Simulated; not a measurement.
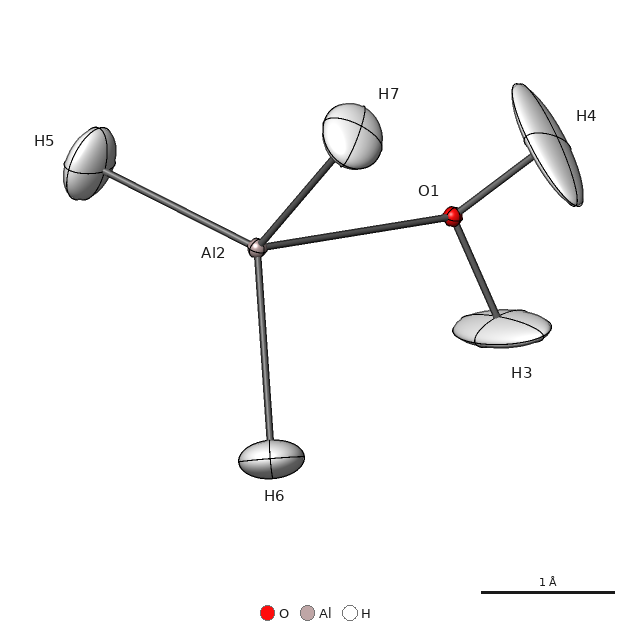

Displacement ellipsoids at the 50 % level, from the internal vibrations of the free molecule (harmonic, no overall translation or rotation; no half-axis is drawn under 0.075 Å). Vibrations computed with RKS PBE0-D4/def2-TZVP. Temperature: 100 K.

### Which atom has the largest mean-square displacement?

H3, H4, with U_eq = 0.0623 Å².

### Does H4 move more along its bond or across it?

Across it: the root-mean-square amplitude is 0.069 Å along the bond and up to 0.394 Å across, since bending and torsion are softer than stretching.

List U_eq and the three principal root-mean-square amplitudes for each kind of atom.

| atom | U_eq (Å²) | rms amplitudes (Å) |
| --- | --- | --- |
| O1 | 0.00090 | 0.017, 0.025, 0.042 |
| Al2 | 0.00031 | 0.011, 0.011, 0.026 |
| H3, H4 | 0.0619 | 0.066, 0.165, 0.393 |
| H5 | 0.0252 | 0.092, 0.172, 0.193 |
| H6, H7 | 0.0243 | 0.094, 0.160, 0.197 |

The PBE0-D4/def2-TZVP vibrational analysis behind this (7 atoms in its input) needed 48 s of wall time on 2 threads (processor not recorded). Command: `dft run in.yaml --threads 2 --pin off --events-out ev --progress --plain --max-ram 32768MiB --backend cpu`. The program was a development build.
